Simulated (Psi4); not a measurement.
Single-point calculation of GeH4O

GeH4O (Ge(OH)H3), SMILES [H][Ge]([H])([H])[OH], computed with SCS-OMP2/def2-SVP, RHF (Psi4 1.11).

The atoms were displaced at random from an optimised geometry.

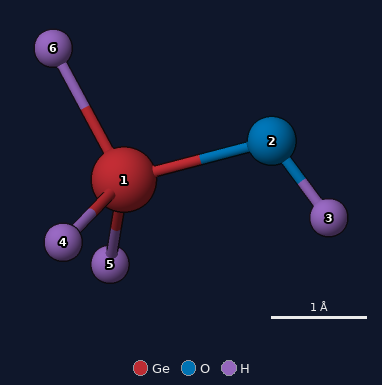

**Figure 1.** The structure (ball-and-stick view, seen at a tilt; atoms are numbered from 1 in the order of the input). Sticks mark near contacts. Bond lengths as drawn: Ge–H 1.49 to 1.58 Å, Ge–O 1.66 Å and H–O 1.01 Å.

## Input (calc.in)
```
memory 1.6 GB

molecule mol {
  0 1
  Ge
  O 1 1.663405
  H 2 1.009946 1 112.23626
  H 1 1.488087 2 108.09852 3 71.84907
  H 1 1.560841 4 110.36474 2 127.51649
  H 1 1.576751 4 105.21087 5 121.20397
}

set reference rhf
set scf_type df
set mp2_type conv

energy('scs-omp2/def2-SVP')
```

Run on 1 thread of Intel Xeon (Granite Rapids), 64 GiB of memory available, shared host.

Run as:
```bash
psi4 calc.in calc.out -n 1
```

## Log
```
Psi4 1.11 release

   => Loading Basis Set <=

    Name: DEF2-SVP
    Role: ORBITAL
    Keyword: BASIS

         ---------------------------------------------------------
                                   SCF
                              RHF Reference
                        1 Threads,   1525 MiB Core
         ---------------------------------------------------------

  ==> Geometry <==

    Molecular point group: c1
    Full point group: C1

    Geometry (in Angstrom), charge = 0, multiplicity = 1:

       Center              X                  Y                   Z               Mass
    ------------   -----------------  -----------------  -----------------  -----------------
         GE           0.001436027198     0.007596437507    -0.288658046605    73.921177761000
         O            0.001436027198     0.007596437507     1.374746953395    15.994914619570
         H            0.001436027198    -0.927241171671     1.756937439126     1.007825032230
         H           -1.342641250724    -0.433038499581    -0.750935066110     1.007825032230
         H            1.116655623262    -0.848218849384    -0.966957445513     1.007825032230
         H            0.096430184641     1.530759870796    -0.685007616482     1.007825032230

  Running in c1 symmetry.

  Rotational constants: A =      2.35225  B =      0.37813  C =      0.36904 [cm^-1]
  Rotational constants: A =  70518.62074  B =  11336.17895  C =  11063.61171 [MHz]
  Nuclear repulsion =  132.136971676977566

  Charge       = 0
  Multiplicity = 1
  Electrons    = 44
  Nalpha       = 22
  Nbeta        = 22

  ==> Algorithm <==

  SCF Algorithm Type is DF.
  DIIS enabled.
  MOM disabled.
  Fractional occupation disabled.
  Guess Type is SAD.
  Energy threshold   = 1.00e-08
  Density threshold  = 1.00e-08
  Integral threshold = 1.00e-12

  ==> Primary Basis <==

  Basis Set: DEF2-SVP
    Blend: DEF2-SVP
    Number of shells: 30
    Number of basis functions: 66
    Number of Cartesian functions: 70
    Spherical Harmonics?: true
    Max angular momentum: 2

   => Loading Basis Set <=

    Name: (DEF2-SVP AUX)
    Role: JKFIT
    Keyword: DF_BASIS_SCF

  ==> Integral Setup <==

  DFHelper Memory: AOs need 0.016 GiB; user supplied 1.118 GiB.
  SCF_SUBTYPE=INCORE selected. In-core MEM_DF algorithm will be used.
  Using in-core AOs.

  ==> MemDFJK: Density-Fitted J/K Matrices <==

    J tasked:                   Yes
    K tasked:                   Yes
    wK tasked:                   No
    Memory [MiB]:              1144
    Algorithm:                 Core
    Schwarz Cutoff:           1E-12
    Mask sparsity (%):       0.2296
    Fitting Condition:        1E-10

   => Auxiliary Basis Set <=

  Basis Set: (DEF2-SVP AUX)
    Blend: DEF2-UNIVERSAL-JKFIT
    Number of shells: 109
    Number of basis functions: 415
    Number of Cartesian functions: 544
    Spherical Harmonics?: true
    Max angular momentum: 5

  Minimum eigenvalue in the overlap matrix is 1.6337398373E-02.
  Reciprocal condition number of the overlap matrix is 3.8628515819E-03.
    Using symmetric orthogonalization.

  ==> Pre-Iterations <==

  SCF Guess: Superposition of Atomic Densities via on-the-fly atomic UHF (no occupation information).

   -------------------------
    Irrep   Nso     Nmo
   -------------------------
     A         66      66
   -------------------------
    Total      66      66
   -------------------------

  ==> Iterations <==

                           Total Energy        Delta E     RMS |[F,P]|

   @DF-RHF iter SAD: -2148.11937083277508   -2.14812e+03   0.00000e+00
   @DF-RHF iter   1: -2151.13990236869768   -3.02053e+00   3.18220e-02 ADIIS/DIIS
   @DF-RHF iter   2: -2151.76529394943100   -6.25392e-01   2.53409e-02 ADIIS/DIIS
   @DF-RHF iter   3: -2152.21937336421479   -4.54079e-01   2.18702e-03 ADIIS/DIIS
   @DF-RHF iter   4: -2152.22455377622782   -5.18041e-03   2.85143e-04 ADIIS/DIIS
   @DF-RHF iter   5: -2152.22477186945935   -2.18093e-04   1.22049e-04 ADIIS/DIIS
   @DF-RHF iter   6: -2152.22480949159262   -3.76221e-05   2.76054e-05 DIIS
   @DF-RHF iter   7: -2152.22481357011020   -4.07852e-06   7.03724e-06 DIIS
   @DF-RHF iter   8: -2152.22481387097514   -3.00865e-07   1.27447e-06 DIIS
   @DF-RHF iter   9: -2152.22481388062533   -9.65019e-09   1.90108e-07 DIIS
   @DF-RHF iter  10: -2152.22481388085589   -2.30557e-10   3.23516e-08 DIIS
   @DF-RHF iter  11: -2152.22481388086089   -5.00222e-12   7.06944e-09 DIIS
  Energy and wave function converged.

  ==> Post-Iterations <==

    Orbital Energies [Eh]
    ---------------------

    Doubly Occupied:

       1A   -405.204363     2A    -52.131165     3A    -46.232692
       4A    -46.232376     5A    -46.231984     6A    -20.554725
       7A     -7.192540     8A     -5.172391     9A     -5.170474
      10A     -5.170052    11A     -1.656811    12A     -1.646551
      13A     -1.645716    14A     -1.641175    15A     -1.640718
      16A     -1.307577    17A     -0.751301    18A     -0.641618
      19A     -0.553716    20A     -0.540532    21A     -0.455121
      22A     -0.443685

    Virtual:

      23A      0.137207    24A      0.192926    25A      0.202231
      26A      0.217741    27A      0.251325    28A      0.337066
      29A      0.431092    30A      0.441858    31A      0.558156
      32A      0.580835    33A      0.592617    34A      0.631069
      35A      0.637100    36A      0.752737    37A      0.834639
      38A      1.039201    39A      1.066366    40A      1.121639
      41A      1.305132    42A      1.324961    43A      1.417137
      44A      1.528783    45A      1.632631    46A      1.669538
      47A      1.733772    48A      1.836172    49A      1.875108
      50A      1.981670    51A      1.998189    52A      2.062973
      53A      2.162129    54A      2.202707    55A      2.224818
      56A      2.452503    57A      2.717084    58A      2.789110
      59A      2.823226    60A      3.033600    61A      3.097395
      62A      3.116887    63A      3.270395    64A      3.290456
      65A      3.687348    66A      4.041908

    Final Occupation by Irrep:
              A
    DOCC [    22 ]
    NA   [    22 ]
    NB   [    22 ]

  @DF-RHF Final Energy: -2152.22481388086089

   => Energetics <=

    Nuclear Repulsion Energy =            132.1369716769775664
    One-Electron Energy =               -3264.2890049728621307
    Two-Electron Energy =                 979.9272194150235009
    Total Energy =                      -2152.2248138808608928

Computation Completed

Properties will be evaluated at   0.000000,   0.000000,   0.000000 [a0]

Properties computed using the SCF density matrix

 Multipole Moments:

 ------------------------------------------------------------------------------------
     Multipole            Electronic (a.u.)      Nuclear  (a.u.)        Total (a.u.)
 ------------------------------------------------------------------------------------

 L = 1.  Multiply by 2.5417464519 to convert [e a0] to [Debye]
 Dipole X            :          0.2064596           -0.1335627            0.0728969
 Dipole Y            :         -0.0244697           -0.7065330           -0.7310027
 Dipole Z            :         -2.1912934            2.1069604           -0.0843329
 Magnitude           :                                                    0.7394531

 ------------------------------------------------------------------------------------

	total time  =          1 seconds =       0.02 minutes
 MINTS: Wrapper to libmints.

   Calculation information:
      Number of threads:                 1
      Number of atoms:                   6
      Number of AO shells:              30
      Number of SO shells:              30
      Number of primitives:             62
      Number of atomic orbitals:        70
      Number of basis functions:        66

      Number of irreps:                  1
      Integral cutoff                 1.00e-12
      Number of functions per irrep: [  66 ]

 OEINTS: Overlap, kinetic, potential, dipole, and quadrupole integrals
         stored in file 35.

      Computing two-electron integrals...done
      Computed 1816340 non-zero two-electron integrals.
        Stored in file 33.

  Module OCC Options:
  ----------------------------------------------------------------------------
  ACTIVE                        => (empty)
  BASIS_RELATIVISTIC            => (empty)
  BENCH                         => (empty)
  CACHELEVEL                    => (empty)
  CCL_ENERGY                    => (empty)
  CC_MAXITER                    => (empty)
  CC_TYPE                       => (empty)
  CEPA_OS_SCALE                 => (empty)
  CEPA_SOS_SCALE                => (empty)
  CEPA_SS_SCALE                 => (empty)
  CEPA_TYPE                     => (empty)
  CI_TYPE                       => (empty)
  CUBEPROP_BASIS_FUNCTIONS      => (empty)
  CUBEPROP_FILEPATH             => (empty)
  CUBEPROP_ISOCONTOUR_THRESHOLD => (empty)
  CUBEPROP_ORBITALS             => (empty)
  CUBEPROP_TASKS                => (empty)
  CUBIC_BASIS_TOLERANCE         => (empty)
  CUBIC_BLOCK_MAX_POINTS        => (empty)
  CUBIC_GRID_OVERAGE            => (empty)
  CUBIC_GRID_SPACING            => (empty)
  CUTOFF                        => (empty)
  DDX                           => (empty)
  DEBUG                         => (empty)
  DERTYPE                       => (empty)
  DF_BASIS_CC                   => (empty)
  DIE_IF_NOT_CONVERGED          => (empty)
  DIIS_MAX_VECS                 => (empty)
  DIIS_MIN_VECS                 => (empty)
  DKH_ORDER                     => (empty)
  DOCC                          => (empty)
  DO_DIIS                       => (empty)
  DO_LEVEL_SHIFT                => (empty)
  DO_SCS                        => (empty)
  DO_SOS                        => (empty)
  E3_SCALE                      => (empty)
  EA_POLES                      => (empty)
  EKT_EA                        => (empty)
  EKT_IP                        => (empty)
  EP_EA_POLES                   => (empty)
  EP_IP_POLES                   => (empty)
  EP_MAXITER                    => (empty)
  EXTERNAL_POTENTIAL_SYMMETRY   => (empty)
  E_CONVERGENCE                 => 1e-06           !
  FREEZE_CORE                   => (empty)
  FREEZE_CORE_POLICY            => (empty)
  FROZEN_DOCC                   => (empty)
  FROZEN_UOCC                   => (empty)
  INTEGRAL_PACKAGE              => (empty)
  IP_POLES                      => (empty)
  LEVEL_SHIFT                   => (empty)
  LITERAL_CFOUR                 => (empty)
  LS_THC_BASIS_TOLERANCE        => (empty)
  LS_THC_DF                     => (empty)
  LS_THC_PRUNING_SCHEME         => (empty)
  LS_THC_RADIAL_POINTS          => (empty)
  LS_THC_SPHERICAL_POINTS       => (empty)
  LS_THC_S_EPSILON              => (empty)
  LS_THC_WEIGHTS_TOLERANCE      => (empty)
  MAT_NUM_COLUMN_PRINT          => (empty)
  MAX_MOGRAD_CONVERGENCE        => (empty)
  MAX_RADIAL_MOMENT             => (empty)
  MBIS_D_CONVERGENCE            => (empty)
  MBIS_MAXITER                  => (empty)
  MBIS_PRUNING_SCHEME           => (empty)
  MBIS_RADIAL_POINTS            => (empty)
  MBIS_SPHERICAL_POINTS         => (empty)
  MOGRAD_DAMPING                => (empty)
  MOLDEN_WITH_VIRTUAL           => (empty)
  MO_MAXITER                    => (empty)
  MO_READ                       => (empty)
  MO_STEP_MAX                   => (empty)
  MO_WRITE                      => (empty)
  MP2_OS_SCALE                  => (empty)
  MP2_SOS_SCALE                 => (empty)
  MP2_SOS_SCALE2                => (empty)
  MP2_SS_SCALE                  => (empty)
  MP2_TYPE                      => CONV            !
  MP_TYPE                       => (empty)
  NAT_ORBS                      => (empty)
  NUM_FROZEN_DOCC               => (empty)
  NUM_FROZEN_UOCC               => (empty)
  NUM_GPUS                      => (empty)
  OCC_ORBS_PRINT                => (empty)
  OEPROP                        => (empty)
  OPT_METHOD                    => (empty)
  ORBITAL_OPTIMIZER_PACKAGE     => (empty)
  ORB_OPT                       => TRUE            !
  ORB_RESP_SOLVER               => (empty)
  ORTH_TYPE                     => (empty)
  OS_SCALE                      => (empty)
  PARENT_SYMMETRY               => (empty)
  PCG_BETA_TYPE                 => (empty)
  PCG_CONVERGENCE               => (empty)
  PCG_MAXITER                   => (empty)
  PCM                           => (empty)
  PE                            => (empty)
  PRINT                         => (empty)
  PRINT_NOONS                   => (empty)
  PROPERTIES                    => (empty)
  PROPERTIES_ORIGIN             => (empty)
  PUREAM                        => (empty)
  QC_MODULE                     => (empty)
  RAS1                          => (empty)
  RAS2                          => (empty)
  RAS3                          => (empty)
  RAS4                          => (empty)
  RELATIVISTIC                  => (empty)
  RELAXED                       => (empty)
  REMP_A                        => (empty)
  RESTRICTED_DOCC               => (empty)
  RESTRICTED_UOCC               => (empty)
  RMS_MOGRAD_CONVERGENCE        => (empty)
  R_CONVERGENCE                 => (empty)
  SCF_TYPE                      => DF              !
  SCREENING                     => (empty)
  SCS_TYPE                      => (empty)
  SOCC                          => (empty)
  SOS_TYPE                      => (empty)
  SPIN_SCALE_TYPE               => SCS             !
  SS_SCALE                      => (empty)
  SYMMETRIZE                    => (empty)
  TPDM_ABCD_TYPE                => (empty)
  WFN                           => (empty)
  WFN_TYPE                      => OMP2            !
  WRITER_FILE_LABEL             => (empty)
  ZORA_BASIS_TOLERANCE          => (empty)
  ZORA_NR_DEBUG                 => (empty)
  ZORA_PRUNING_SCHEME           => (empty)
  ZORA_RADIAL_POINTS            => (empty)
  ZORA_SPHERICAL_POINTS         => (empty)

 ==============================================================================
 ==============================================================================
 ==============================================================================

                             OMP2 (OO-MP2)

 ==============================================================================
 ==============================================================================
 ==============================================================================

	For this energy convergence, default RMS orbital gradient is:     3.16e-07
	For this energy convergence, default MAX orbital gradient is:     2.00e-06
	MO spaces per irreps...

	IRREP   FC    OCC   VIR  FV
	==============================
	   A     0    22    44    0
	==============================

	Memory is   1600 MB
	Cost of iabc is      8 MB
	Cost of abcd is     24 MB
	Switching to the incore algorithm for iabc..
	Switching to the incore algorithm for abcd..

	Computing MP2 energy using SCF MOs (Canonical MP2)...
	==============================================================================
	Nuclear Repulsion Energy (a.u.)    :   132.13697167697757
	SCF Energy (a.u.)                  : -2152.22481388086089
	REF Energy (a.u.)                  : -2152.22491013432909
	Alpha-Alpha Contribution (a.u.)    :    -0.06563883197023
	Alpha-Beta Contribution (a.u.)     :    -0.34497074771352
	Beta-Beta Contribution (a.u.)      :    -0.06563883197023
	Scaled_SS Correlation Energy (a.u.):    -0.04375922131349
	Scaled_OS Correlation Energy (a.u.):    -0.41396489725622
	SCS-MP2 Total Energy (a.u.)        : -2152.68263425289933
	SOS-MP2 Total Energy (a.u.)        : -2152.67337210635651
	SCSN-MP2 Total Energy (a.u.)       : -2152.45595882286443
	SCS-MP2-VDW Total Energy (a.u.)    : -2152.73211152337262
	SOS-PI-MP2 Total Energy (a.u.)     : -2152.70786918112799
	MP2 Correlation Energy (a.u.)      :    -0.47624841165398
	MP2 Total Energy (a.u.)            : -2152.70115854598316
	==============================================================================

	Number of independent-pairs: 968

 ==============================================================================
 ================ Performing OMP2 iterations... ===============================
 ==============================================================================
	            Minimizing MP2-L Functional
	            ---------------------------
 Iter       E_total           DE           RMS MO Grad      MAX MO Grad      RMS T2
 ----    ---------------    ----------     -----------      -----------     ----------
   1     -2152.7061602658     -5.00e-03       2.86e-03         2.72e-02        1.00e-05
   2     -2152.7071116319     -9.51e-04       1.71e-03         1.39e-02        1.95e-06
   3     -2152.7072421105     -1.30e-04       2.68e-04         2.16e-03        1.83e-06
   4     -2152.7070868443      1.55e-04       6.67e-05         6.02e-04        6.24e-07
   5     -2152.7075688524     -4.82e-04       5.61e-05         6.79e-04        8.62e-08
   6     -2152.7074602180      1.09e-04       1.88e-05         1.89e-04        1.18e-07
   7     -2152.7074803340     -2.01e-05       5.28e-06         4.65e-05        3.17e-08
   8     -2152.7075080261     -2.77e-05       6.68e-06         9.42e-05        9.34e-09
   9     -2152.7074980638      9.96e-06       1.05e-06         1.04e-05        7.80e-09
  10     -2152.7075076338     -9.57e-06       1.96e-06         2.99e-05        1.73e-09
  11     -2152.7075041798      3.45e-06       7.64e-07         1.14e-05        9.40e-10
  12     -2152.7075073644     -3.18e-06       4.92e-07         7.78e-06        2.17e-10
  13     -2152.7075064696      8.95e-07       7.39e-08         1.10e-06        1.71e-10

 ==============================================================================
 ======================== OMP2 ITERATIONS ARE CONVERGED =======================
 ==============================================================================

	Computing MP2 energy using optimized MOs...
	==============================================================================
	Nuclear Repulsion Energy (a.u.)    :   132.13697167697757
	SCF Energy (a.u.)                  : -2152.22481388086089
	REF Energy (a.u.)                  : -2152.21806365222801
	Alpha-Alpha Contribution (a.u.)    :    -0.06809770021652
	Alpha-Beta Contribution (a.u.)     :    -0.35324766208979
	Beta-Beta Contribution (a.u.)      :    -0.06809770021652
	Scaled_SS Correlation Energy (a.u.):    -0.04539846681101
	Scaled_OS Correlation Energy (a.u.):    -0.42389719450775
	SCS-MP2 Total Energy (a.u.)        : -2152.68735931354695
	SOS-MP2 Total Energy (a.u.)        : -2152.64196084673586
	SCSN-MP2 Total Energy (a.u.)       : -2152.45776755698989
	SCS-MP2-VDW Total Energy (a.u.)    : -2152.73831835991950
	SOS-PI-MP2 Total Energy (a.u.)     : -2152.71261037915383
	MP2 Correlation Energy (a.u.)      :    -0.48944306252283
	MP2 Total Energy (a.u.)            : -2152.70750671475071
	==============================================================================

	==============================================================================
	================ OMP2 FINAL RESULTS ==========================================
	==============================================================================
	Nuclear Repulsion Energy (a.u.)    :   132.13697167697757
	SCF Energy (a.u.)                  : -2152.22481388086089
	REF Energy (a.u.)                  : -2152.21806365222801
	SCS-OMP2 Total Energy (a.u.)       : -2152.68735931354695
	SOS-OMP2 Total Energy (a.u.)       : -2152.64196084673586
	OMP2 Correlation Energy (a.u.)     :    -0.48269258871824
	Eomp2 - Eref (a.u.)                :    -0.48944281735112
	OMP2 Total Energy (a.u.)           : -2152.70750646957913
	==============================================================================

	total time  =          8 seconds =       0.13 minutes

    Psi4 run time: 0:00:09.58
```

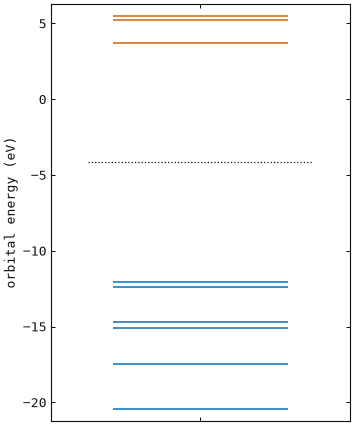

**Figure 2.** Orbital energies near the frontier (SCF reference); the dotted line parts filled from empty levels, and levels within 0.02 eV of each other stand side by side. Highest filled −12.07 eV, lowest empty 3.73 eV, 15.80 eV apart.

## Summary

| quantity | value |
| --- | --- |
| outcome | converged |
| total energy | −2152.687359 hartree |
| SCF energy | −2152.224814 hartree |
| MP2 energy | −2152.701159 hartree |
| correlation energy | −0.462545 hartree |
| basis functions | 66 |
| HOMO of the SCF reference | −12.07 eV |
| LUMO of the SCF reference | 3.73 eV |
| wall time | 11 s |
| peak memory | 0.29 GiB |
